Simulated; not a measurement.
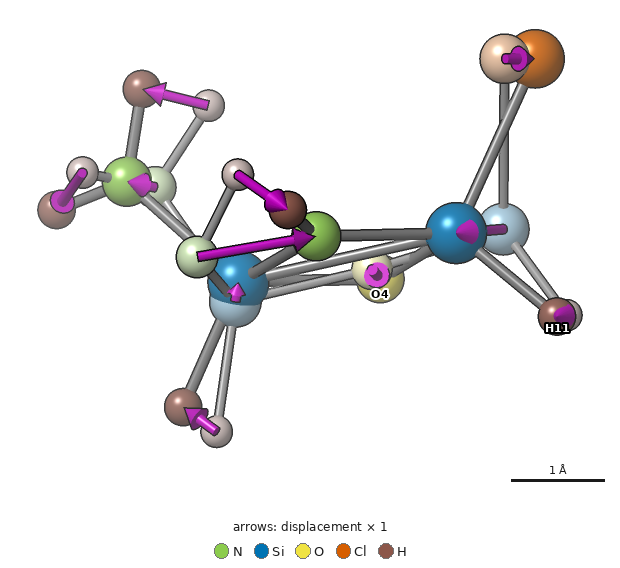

This is a relaxation of Si$_{2}$N$_{2}$H$_{5}$OCl. The starting structure is drawn faded, the final one solid; purple arrows show the displacements, at their true length. The two geometries are superimposed by the best rigid fit.

The picture is a ball-and-stick view, seen face on.

The run was meant to prepare an end point of a later path (hydrogen shift) calculation, from a guessed geometry; whether the relaxed structure still is that end point isn't judged here.

Theory: RKS B3LYP-D4/def2-SVP. Set-up: no spin polarisation; force threshold 0.02 eV/Å; at most 50 steps.

**What did the optimiser do to the structure, and how much energy did it gain?**

The largest move after the best rigid fit is that of an N atom, 1.31 Å. Largest moves by element: N 1.31 Å, H 1.10 Å, Si 1.04 Å, O 0.66 Å, Cl 0.44 Å. Near-neighbour distances that change, for instance: N–Si 3.777 → 1.732 Å, Si–Si 3.006 → 2.486 Å, O–Si 1.517 → 1.715 Å, O–Si 1.492 → 1.680 Å. New bonds form, among them: N–Si (3.78 → 1.73 Å). Among the angles between lasting bonds that change: Si–O–Si 174.3° → 94.2°, N–Si–H 135.9° → 106.4°, Si–N–H 110.4° → 133.6°. Among other motions, torsion angles change about N–Si by about 125°. Over 25 accepted moves (27 points after the start) the energy falls by 178.4 kcal/mol. Largest force component: 5.5 eV/Å at the start, 0.0093 eV/Å at the end. The line search rejected the trial steps at points 22, 25 of the run, counted from 0.

Cost: the B3LYP-D4/def2-SVP relaxation behind this (11 atoms in its input) needed 90 s on 2 threads of Intel Xeon Platinum 8488C (Sapphire Rapids), with a peak memory of 0.33 GiB. The command was `dft run input.yaml --threads 2 --pin off --max-ram 3072MiB --backend cpu --events-out ev --progress --plain --runs-dir out`. The host was shared, so the time is rough. The program was a development build.
